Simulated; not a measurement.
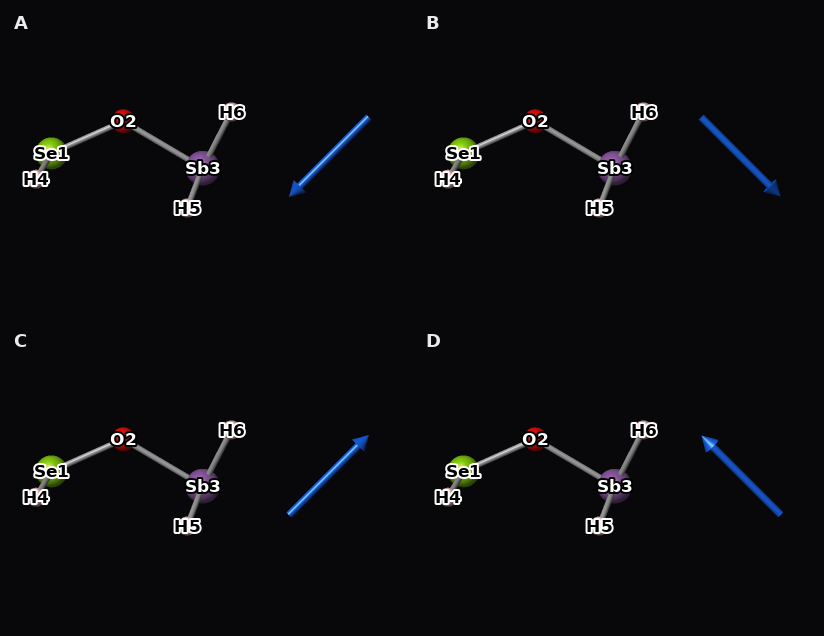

The same molecule four times, each with an arrow. Geometry: atoms displaced at random (about 0.015 Å) from a stationary point of GFN2-xTB. Method: RKS PBE-D4/def2-TZVPP, core potentials on Sb.

> Which arrow points along the dipole moment, from the negative to the positive end?

B. The dipole moment is 1.88 D; it points from the side of Se1, H4 to the side of H5 (the outermost atoms at the two ends).

Time and hardware: the PBE-D4/def2-TZVPP run behind this (6 atoms in its input) needed 1.6 s on 4 threads (processor not recorded). The program was a development build.
